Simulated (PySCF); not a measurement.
# C2H6FNSi: geometry relaxation

- system: C2H6FNSi, SMILES F[SiH3].CC#N
- method: PBE0-D3(BJ)/def2-SVPD geometry optimisation, gas phase (PySCF 2.14.0)

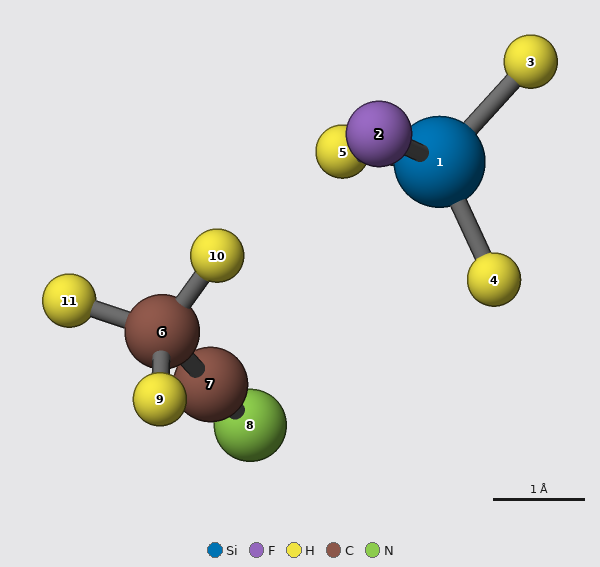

*The input geometry (ball-and-stick view, seen at a tilt; atoms are numbered from 1 in the order of the input).*

Bond lengths as drawn: C–C 1.43 Å, C–H 1.08 to 1.10 Å, C–N 1.14 Å, F–Si 1.60 Å and H–Si 1.44 to 1.50 Å.

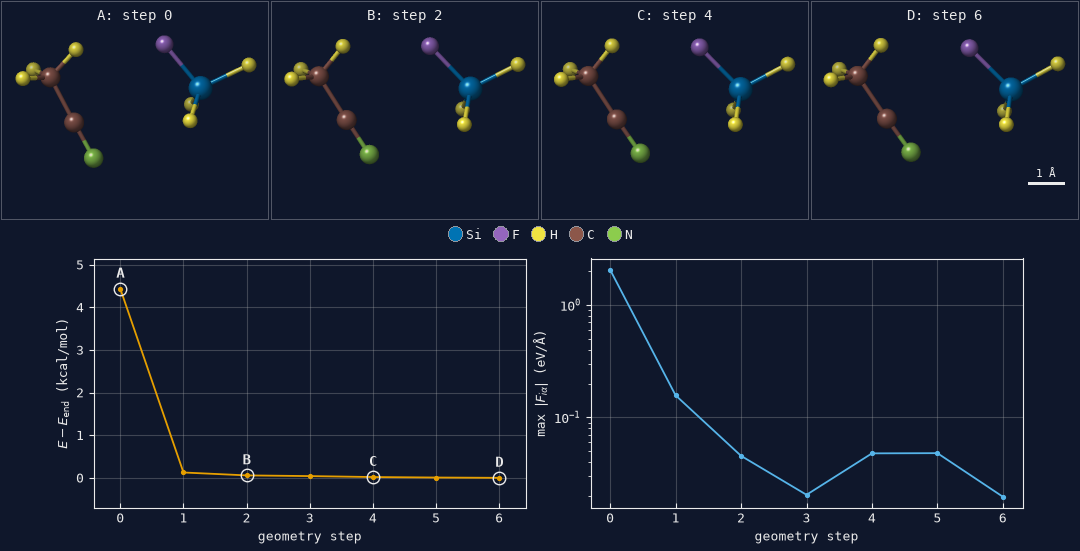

*Frames of the relaxation (ball-and-stick view, seen on its broad side) above the curves, on which the letters mark them (steps are counted from 0).*

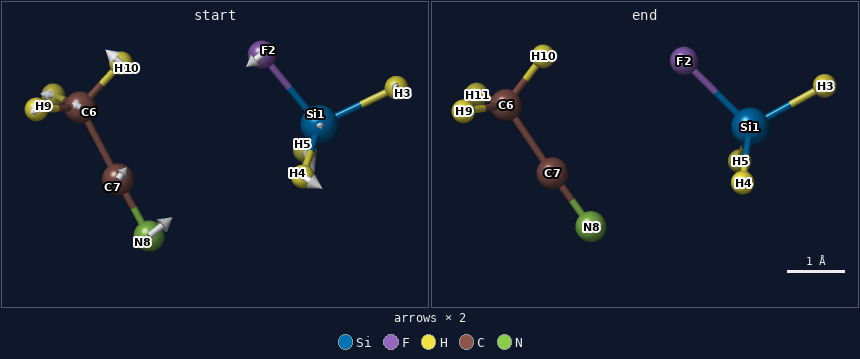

*Before (left) and after (right) the relaxation, at one scale (ball-and-stick view, seen on its broad side). The white arrows give the displacements, magnified 2 times.*

Over 6 geometry steps the energy falls by 4.44 kcal/mol. Largest force component: 2.1 eV/Å at the start, 0.02 eV/Å at the end. The largest move after the best rigid fit is that of N8, 0.27 Å. By element the largest moves are N 0.27 Å, H 0.21 Å, F 0.18 Å, C 0.13 Å, Si 0.05 Å. Distances before and after: Si1–F2 1.603 → 1.652 Å, Si1–H4 1.439 → 1.484 Å, C6–C7 1.429 → 1.451 Å, C7–N8 1.135 → 1.157 Å. Among the angles that change: H4–Si1–H5 117.1° → 113.0°, F2–Si1–H4 104.4° → 108.0°, F2–Si1–H3 103.1° → 105.9°. (Atoms are counted from 1 in the order of the input.)

The input that produced these results follows, with the program's output.

Input file
```
{"job": {"xc": "PBE0", "basis": "def2-SVPD", "d3": "d3bj", "grid": 2, "kind": "geom", "shake": 0.01}, "charge": 0, "multiplicity": 1, "parts": [{"atoms": "0-4", "charge": 0, "multiplicity": 1}, {"atoms": "5-10", "charge": 0, "multiplicity": 1}]}
Si    -0.094884     0.009400     0.026400
F      1.239167     0.860632     0.283880
H     -1.061809     1.037627    -0.487480
H      0.286210    -0.960403    -0.966695
H     -0.481526    -0.492118     1.317806
C      3.713890    -0.996112     1.513465
C      2.732449    -1.993141     1.222537
N      1.943584    -2.772217     0.978435
H      4.657674    -1.273755     1.064043
H      3.382791    -0.041350     1.139111
H      3.847098    -0.930632     2.602431
```

The first line tells a small driver script what to run in PySCF; the rest is the geometry in Å.

Run as:
```bash
OMP_NUM_THREADS=1 python <driver script> task.json out
```

Log
```
step   0  E = -523.29784353  max force = 0.039944
step   1  E = -523.30471248  max force = 0.003055
step   2  E = -523.30482118  max force = 0.000884
step   3  E = -523.30484723  max force = 0.000398
step   4  E = -523.30488276  max force = 0.000931
step   5  E = -523.30490040  max force = 0.000936
step   6  E = -523.30491224  max force = 0.000382
optimisation converged
```

Trajectory as extended XYZ (Å, eV, eV/Å), 7 frames, from step=0 to step=6
```
11
Properties=species:S:1:pos:R:3:forces:R:3 step=0 energy=-14239.65962
Si   -0.0949    0.0094    0.0264   -1.0640   0.6770  -0.5493
F     1.2392    0.8606    0.2839    1.6188   0.9236   0.3839
H    -1.0618    1.0376   -0.4875   -0.0769  -0.3326   0.0154
H     0.2862   -0.9604   -0.9667   -0.0419  -0.7826  -0.6002
H    -0.4815   -0.4921    1.3178   -0.4113  -0.5400   0.7594
C     3.7139   -0.9961    1.5135    0.2558  -0.0491   0.7780
C     2.7325   -1.9931    1.2225    1.3514   1.3941   0.3660
N     1.9436   -2.7722    0.9784   -2.0540  -1.9771  -0.6119
H     4.6577   -1.2738    1.0640    0.5367  -0.0467  -0.2505
H     3.3828   -0.0413    1.1391   -0.1700   0.6621  -0.2718
H     3.8471   -0.9306    2.6024    0.0553   0.0713  -0.0189
11
Properties=species:S:1:pos:R:3:forces:R:3 step=1 energy=-14239.84654
Si   -0.1110   -0.0980   -0.0075    0.1540  -0.0538   0.0574
F     1.2822    0.7525    0.2816   -0.1571  -0.0599  -0.0485
H    -1.1146    0.8705   -0.5181   -0.0106   0.0865  -0.0107
H     0.1875   -1.1404   -1.0159    0.0302   0.0001  -0.0743
H    -0.5426   -0.6928    1.2788   -0.0303   0.0178   0.0677
C     3.7632   -0.8525    1.5560    0.0683   0.1010  -0.0699
C     2.7461   -1.8379    1.2516    0.0295  -0.0168   0.0105
N     1.9264   -2.6139    1.0028   -0.0930  -0.0489  -0.0214
H     4.7156   -1.1325    1.0859   -0.0081  -0.0033   0.0069
H     3.4419    0.1248    1.1699    0.0071  -0.0231   0.0132
H     3.9084   -0.7806    2.6399    0.0100   0.0004   0.0692
11
Properties=species:S:1:pos:R:3:forces:R:3 step=2 energy=-14239.84950
Si   -0.1148   -0.1078   -0.0078    0.0455   0.0025   0.0114
F     1.2724    0.7471    0.2777   -0.0363  -0.0331  -0.0068
H    -1.1091    0.8781   -0.5154   -0.0021   0.0007   0.0052
H     0.1885   -1.1406   -1.0287   -0.0047   0.0114  -0.0108
H    -0.5497   -0.6948    1.2845   -0.0118   0.0070  -0.0047
C     3.7687   -0.8513    1.5567    0.0150   0.0257  -0.0010
C     2.7462   -1.8352    1.2537    0.0137  -0.0141   0.0046
N     1.9203   -2.6061    1.0059   -0.0200   0.0116  -0.0003
H     4.7194   -1.1344    1.0860   -0.0010  -0.0056   0.0015
H     3.4490    0.1261    1.1717   -0.0001  -0.0015   0.0021
H     3.9150   -0.7803    2.6427    0.0018  -0.0043  -0.0012
11
Properties=species:S:1:pos:R:3:forces:R:3 step=3 energy=-14239.85020
Si   -0.1170   -0.1124   -0.0092    0.0042   0.0066   0.0005
F     1.2712    0.7369    0.2790    0.0047  -0.0096   0.0042
H    -1.1072    0.8803   -0.5127   -0.0009  -0.0069   0.0033
H     0.1839   -1.1394   -1.0369   -0.0100   0.0041  -0.0002
H    -0.5570   -0.6989    1.2818   -0.0066  -0.0037  -0.0129
C     3.7740   -0.8498    1.5576   -0.0046  -0.0020   0.0084
C     2.7461   -1.8296    1.2564    0.0037  -0.0077   0.0005
N     1.9136   -2.5940    1.0099    0.0012   0.0205   0.0050
H     4.7226   -1.1374    1.0856    0.0017  -0.0025  -0.0008
H     3.4567    0.1286    1.1733    0.0027   0.0025  -0.0003
H     3.9217   -0.7802    2.6436    0.0039  -0.0013  -0.0077
11
Properties=species:S:1:pos:R:3:forces:R:3 step=4 energy=-14239.85117
Si   -0.1224   -0.1207   -0.0129   -0.0479   0.0036  -0.0106
F     1.2708    0.7137    0.2842    0.0440   0.0224   0.0134
H    -1.1045    0.8851   -0.5077    0.0053  -0.0067  -0.0003
H     0.1702   -1.1368   -1.0536   -0.0102  -0.0066   0.0084
H    -0.5744   -0.7117    1.2717    0.0010  -0.0157  -0.0149
C     3.7864   -0.8470    1.5600   -0.0224  -0.0310   0.0124
C     2.7456   -1.8152    1.2634   -0.0081   0.0086  -0.0013
N     1.8984   -2.5646    1.0204    0.0202   0.0147   0.0075
H     4.7296   -1.1454    1.0841    0.0050   0.0015  -0.0038
H     3.4766    0.1342    1.1773    0.0071   0.0067  -0.0021
H     3.9391   -0.7800    2.6456    0.0061   0.0025  -0.0087
11
Properties=species:S:1:pos:R:3:forces:R:3 step=5 energy=-14239.85165
Si   -0.1277   -0.1250   -0.0161   -0.0481   0.0005  -0.0100
F     1.2699    0.6990    0.2890    0.0386   0.0255   0.0115
H    -1.1032    0.8896   -0.5053    0.0057  -0.0011  -0.0021
H     0.1587   -1.1350   -1.0643   -0.0053  -0.0083   0.0072
H    -0.5877   -0.7232    1.2619    0.0026  -0.0147  -0.0094
C     3.7959   -0.8460    1.5621   -0.0174  -0.0286   0.0067
C     2.7453   -1.8045    1.2695   -0.0107   0.0160   0.0000
N     1.8887   -2.5440    1.0294    0.0186   0.0019   0.0052
H     4.7346   -1.1524    1.0825    0.0037   0.0017  -0.0035
H     3.4931    0.1379    1.1804    0.0069   0.0046  -0.0011
H     3.9536   -0.7801    2.6469    0.0053   0.0025  -0.0045
11
Properties=species:S:1:pos:R:3:forces:R:3 step=6 energy=-14239.85197
Si   -0.1336   -0.1267   -0.0193   -0.0197  -0.0003  -0.0037
F     1.2674    0.6901    0.2941    0.0111   0.0118   0.0046
H    -1.1029    0.8952   -0.5050    0.0024   0.0032  -0.0023
H     0.1487   -1.1331   -1.0722    0.0014  -0.0038   0.0019
H    -0.5998   -0.7342    1.2517    0.0010  -0.0061  -0.0015
C     3.8043   -0.8463    1.5640   -0.0014  -0.0107  -0.0012
C     2.7452   -1.7960    1.2759   -0.0099   0.0139   0.0014
N     1.8825   -2.5291    1.0391    0.0078  -0.0091   0.0015
H     4.7387   -1.1600    1.0803    0.0012  -0.0003  -0.0022
H     3.5089    0.1401    1.1829    0.0032   0.0008   0.0005
H     3.9679   -0.7808    2.6477    0.0029   0.0006   0.0011
```

Key numbers

```tsv
quantity	value
outcome	converged
total energy	−523.304912 hartree
dipole moment	2.33 D
point group	C1
hardware	1 CPU thread, shared host
wall time	58 s
peak memory	0.77 GiB
```

Hardware: one thread of Arm Neoverse V1. The machine was shared with other jobs.
